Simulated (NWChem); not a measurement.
# Single-point calculation, with input and output: SnNH2F

System: SnNH2F, SMILES [NH2][Sn][F].
Method: TPSS/STO-3G, RKS, dispersion D3(0) (NWChem 7.3.0).

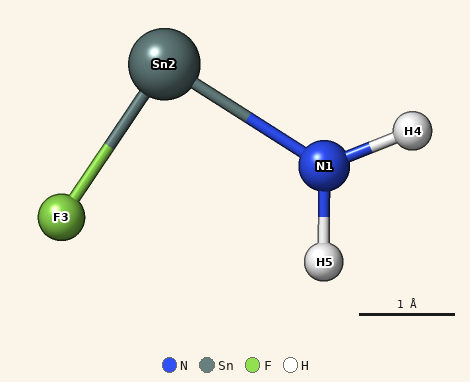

Figure 1. The structure as given in the input (ball-and-stick view, seen on its broad side; atoms are numbered from 1 in the order of the input). Sticks mark near contacts. Bond lengths as drawn: F–Sn 1.95 Å, H–N 1.01 Å and N–Sn 2.00 Å.

### Results in brief

```csv
quantity,value
outcome,converged
total energy,−6118.694342 hartree
dispersion energy,−0.000753 hartree
hardware,"1 thread of Intel Xeon (Granite Rapids), 16 GiB of memory available, shared host"
wall time,4.8 s
peak memory,0.12 GiB
```

### Input file
```
start job
title "FH2NSn TPSS"
memory 2200 mb

geometry units au noautosym nocenter noautoz
N  -0.59125751  0.96421386 -0.72754456
Sn  0.62156872 -0.07362373  2.70514295
F   1.80831672 -3.32811006  1.44110514
H  -1.43010694  2.61545655 -1.17314198
H  -0.40852099 -0.17793661 -2.24556155
end

basis spherical bse
* library STO-3G
end

dft
xc xtpss03 ctpss03
disp vdw 3
grid fine
convergence energy 1e-08
iterations 100
mulliken
print low
end

task dft
```

Run as:
```bash
nwchem job.nw > job.out
```

### What the program printed
```
Northwest Computational Chemistry Package (NWChem) 7.3.0
             --------------------------------------------------------

           Job information
           ---------------

    nwchem branch   = 7.3.0
    use scalapack   = T
    input           = job.nw
    prefix          = job.
    data base       = ./job.db
    status          = startup
    nproc           =        1

           Memory information
           ------------------

    heap     =     72089594 doubles =      550.0 Mbytes
    stack    =     72089599 doubles =      550.0 Mbytes
    global   =    144179200 doubles =     1100.0 Mbytes (distinct from heap & stack)
    total    =    288358393 doubles =     2200.0 Mbytes
    verify   = yes
    hardfail = no

           Directory information
           ---------------------

  0 permanent = .
  0 scratch   = .

                                NWChem Input Module
                                -------------------

                                    FH2NSn TPSS
                                    -----------

                             Geometry "geometry" -> ""
                             -------------------------

 Output coordinates in a.u. (scale by  1.000000000 to convert to a.u.)

  No.       Tag          Charge          X              Y              Z
 ---- ---------------- ---------- -------------- -------------- --------------
    1 N                    7.0000    -0.59125751     0.96421386    -0.72754456
    2 Sn                  50.0000     0.62156872    -0.07362373     2.70514295
    3 F                    9.0000     1.80831672    -3.32811006     1.44110514
    4 H                    1.0000    -1.43010694     2.61545655    -1.17314198
    5 H                    1.0000    -0.40852099    -0.17793661    -2.24556155

      Atomic Mass
      -----------

      N                 14.003070
      Sn               117.901800
      F                 18.998400
      H                  1.007825

 Effective nuclear repulsion energy (a.u.)     256.3977270418

            Nuclear Dipole moment (a.u.)
            ----------------------------
        X                 Y               Z
 ---------------- ---------------- ----------------
    41.3758559800   -24.4471600800   139.7155783100

            XYZ format geometry
            -------------------
     5
 geometry
 N                    -0.31288002     0.51024004    -0.38500003
 Sn                    0.32892003    -0.03896000     1.43150010
 F                     0.95692007    -1.76116013     0.76260005
 H                    -0.75678006     1.38404010    -0.62080005
 H                    -0.21618001    -0.09416001    -1.18830008

 ==============================================================================
                                internuclear distances
 ------------------------------------------------------------------------------
       center one      |      center two      | atomic units |       a.u.
 ------------------------------------------------------------------------------
    2 Sn               |   1 N                |     3.78568  |     3.78568
    3 F                |   2 Sn               |     3.68753  |     3.68753
    4 H                |   1 N                |     1.90495  |     1.90495
    5 H                |   1 N                |     1.90847  |     1.90847
 ------------------------------------------------------------------------------
                         number of included internuclear distances:          4
 ==============================================================================

 ==============================================================================
                                 internuclear angles
 ------------------------------------------------------------------------------
        center 1       |       center 2       |       center 3       |  degrees
 ------------------------------------------------------------------------------
    2 Sn               |   1 N                |   4 H                |   126.22
    2 Sn               |   1 N                |   5 H                |   121.77
    4 H                |   1 N                |   5 H                |   112.02
    1 N                |   2 Sn               |   3 F                |    91.96
 ------------------------------------------------------------------------------
                            number of included internuclear angles:          4
 ==============================================================================

 Summary of "ao basis" -> "" (spherical)
 ------------------------------------------------------------------------------
       Tag                 Description            Shells   Functions and Types
 ---------------- ------------------------------  ------  ---------------------
 *                           STO-3G                   on all atoms

                                 NWChem DFT Module
                                 -----------------

                                    FH2NSn TPSS

                      Basis "ao basis" -> "ao basis" (spherical)
                      -----
  [basis functions not shown]

 Summary of "ao basis" -> "ao basis" (spherical)
 ------------------------------------------------------------------------------
       Tag                 Description            Shells   Functions and Types
 ---------------- ------------------------------  ------  ---------------------
 N                           STO-3G                  3        5   2s1p
 Sn                          STO-3G                 11       27   5s4p2d
 F                           STO-3G                  3        5   2s1p
 H                           STO-3G                  1        1   1s

  Caching 1-el integrals
   Time after variat. SCF:      0.1

     ---------------------------------------------
      Total Density - Mulliken Population Analysis
     ---------------------------------------------

    Atom       Charge   Shell Charges
 -----------   ------   -------------------------------------------------------
    1 N    7     7.95   2.00  1.63  4.32
    2 Sn  50    48.86   2.00  2.00  6.00  2.00  5.99  2.00  5.98  1.80  1.11 10.00  9.99
    3 F    9     9.69   2.00  1.96  5.73
    4 H    1     0.74   0.74
    5 H    1     0.75   0.75
   Time prior to 1st pass:      0.1

           Memory utilization after 1st SCF pass:
           Heap Space remaining (MW):       36.80            36800442
          Stack Space remaining (MW):       72.09            72089228

   convergence    iter        energy       DeltaE   RMS-Dens  Diis-err    time
 ---------------- ----- ----------------- --------- --------- ---------  ------
 d= 0,ls=0.0,diis     1  -6118.5357408814 -6.37D+03  1.15D-01  5.33D-01     0.5
 d= 0,ls=0.0,diis     2  -6114.8052648089  3.73D+00  9.62D-02  2.35D+01     0.8
 d= 0,ls=0.0,diis     3  -6118.2760464848 -3.47D+00  4.64D-02  2.27D+00     1.1
 d= 0,ls=0.0,diis     4  -6118.6011141864 -3.25D-01  1.34D-02  5.30D-01     1.5
 d= 0,ls=0.0,diis     5  -6118.6864066858 -8.53D-02  6.35D-03  3.82D-02     1.8
  Resetting Diis
 d= 0,ls=0.0,diis     6  -6118.6942730802 -7.87D-03  7.20D-04  3.32D-04     2.2
 d= 0,ls=0.0,diis     7  -6118.6943407963 -6.77D-05  3.38D-04  5.54D-06     2.6
 d= 0,ls=0.0,diis     8  -6118.6943287785  1.20D-05  2.52D-04  6.35D-05     3.0
 d= 0,ls=0.0,diis     9  -6118.6943419718 -1.32D-05  2.26D-05  3.09D-07     3.4
 d= 0,ls=0.0,diis    10  -6118.6943420400 -6.82D-08  7.11D-06  3.19D-08     3.8
 d= 0,ls=0.0,diis    11  -6118.6943420479 -7.97D-09  1.24D-07  9.42D-12     4.2

         Total DFT energy =    -6118.694342047948
      One electron energy =    -8976.462813634053
           Coulomb energy =     2781.014570846291
    Exchange-Corr. energy =     -179.643072940667
 Nuclear repulsion energy =      256.397727041836

    Dispersion correction =       -0.000753361355

 Numeric. integr. density =       67.999998747012

     Total iterative time =      4.0s

     ---------------------------------------------
      Total Density - Mulliken Population Analysis
     ---------------------------------------------

    Atom       Charge   Shell Charges
 -----------   ------   -------------------------------------------------------
    1 N    7     7.54   1.99  1.56  3.99
    2 Sn  50    49.57   2.00  2.00  6.00  2.00  5.99  2.00  5.97  1.79  1.86 10.00  9.96
    3 F    9     9.20   2.00  1.98  5.23
    4 H    1     0.84   0.84
    5 H    1     0.85   0.85

     -------------------------------------------
      Total Density - Lowdin Population Analysis
     -------------------------------------------

    Atom       Charge   Shell Charges
 -----------   ------   -------------------------------------------------------
    1 N    7     7.37   1.99  1.36  4.02
    2 Sn  50    49.67   2.00  2.00  6.00  2.00  5.99  2.00  5.88  1.79  2.06 10.00  9.96
    3 F    9     9.17   2.00  1.93  5.23
    4 H    1     0.89   0.89
    5 H    1     0.90   0.90

 Task  times  cpu:        4.1s     wall:        4.1s
 Total times  cpu:        4.2s     wall:        4.2s
```
